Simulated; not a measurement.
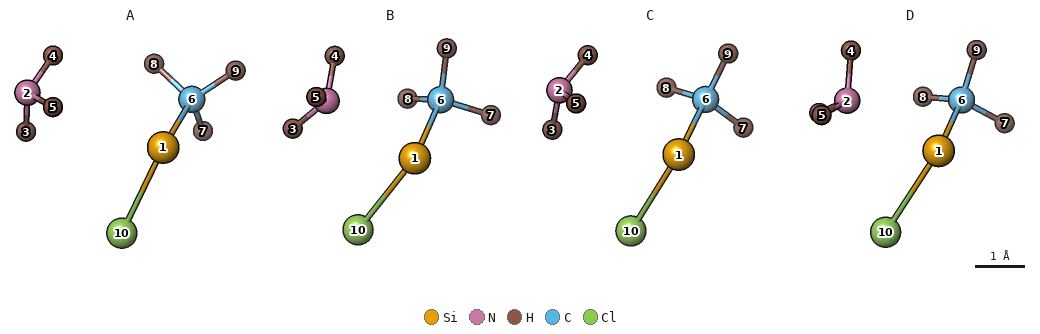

4 geometries from one relaxation of CH$_{6}$ClNSi, in shuffled order. The picture is a ball-and-stick view, seen at a tilt.

The run was meant to prepare an end point of a later path (reaction) calculation, from a guessed geometry; whether the relaxed structure still is that end point isn't judged here.

Level of theory: RKS BLYP/cc-pVDZ. Set-up: no spin polarisation; force threshold 0.03 eV/Å; at most 50 steps.

Question: Order the frames from highest to lowest energy.

Answer: A, C, B, D. They are steps 0, 8, 14, 31, at +0.736 eV, +0.673 eV, +0.105 eV relative to the last. The energy falls by 0.736 eV in 25 accepted moves (31 points after the start). Largest force component: 0.48 eV/Å at the start, 0.023 eV/Å at the end. The line search rejected the trial steps at points 1, 9, 16, 19, 28, 30 of the run, counted from 0. The forces were under the threshold at step 20 (counted from 0), but the run went on from there. H9 moves most after the best rigid fit: 0.91 Å. Largest moves by element: H 0.91 Å, N 0.84 Å, Cl 0.33 Å, C 0.21 Å, Si 0.12 Å. Among the contacts that change: Si1–N2 3.021 → 2.149 Å, Si1–Cl10 2.190 → 2.246 Å, N2–H5 1.043 → 1.032 Å, Si1–C6 1.951 → 1.958 Å. Bond angles that change, for instance: Si1–C6–H7 113.4° → 108.1°, Si1–C6–H8 110.8° → 115.4°, H7–C6–H9 109.9° → 106.5°. Among other motions, groups turn about Si1–C6 by about 50°.

Limits of the set-up: the start holds two separate molecules, 2.7 Å apart at their closest, whose relative position is a soft coordinate and is computed without a dispersion correction.

Run time: the BLYP/cc-pVDZ relaxation behind this (10 atoms in its input) took 24 s of wall time on 2 threads of AMD EPYC 9R45 (Zen 5), with a peak memory of 0.17 GiB. The command was `dft run input.yaml --threads 2 --pin off --max-ram 3072MiB --backend cpu --events-out ev --progress --plain --runs-dir out`. The host was shared, and the program was a development build.
